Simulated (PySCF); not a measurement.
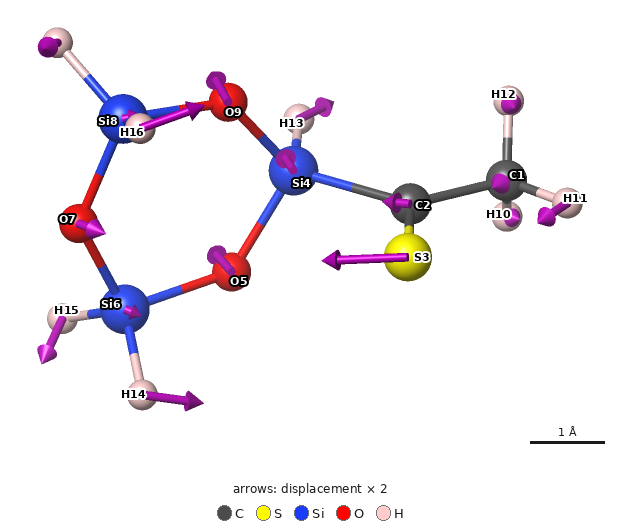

A relaxation of C₂H₈O₃SSi₃. The starting structure is drawn; purple arrows show the displacements, magnified 2 times. The two geometries are superimposed by the best rigid fit.

Style: ball-and-stick. Shown at a tilt.

The start comes from GFN2-xTB. Its atoms were then displaced at random by about 0.01 Å.

These are results of PBE0-D3(BJ)/def2-SVP geometry optimisation, gas phase (PySCF), not measurements. 

> What happened in the run?

The atom that moves furthest after the best rigid fit is the S atom (0.62 Å). By element the largest moves are S 0.62 Å, H 0.47 Å, O 0.43 Å, Si 0.33 Å, C 0.22 Å. Some distances before and after: O–Si 1.610 → 1.671 Å, C–H 1.069 → 1.105 Å, C–Si 1.863 → 1.898 Å, H–Si 1.448 → 1.483 Å. Bond angles that change, for instance: H–Si–H 119.7° → 111.3°, S–C–Si 120.3° → 113.6°, C–Si–H 118.5° → 113.2°. Among other motions, torsion angles change about O–Si by about 30°, O–Si by about 30°. Over 13 geometry steps the energy falls by 45.9 kJ/mol. The run took 7.7 min on 1 thread of Arm Neoverse N1 (shared host).
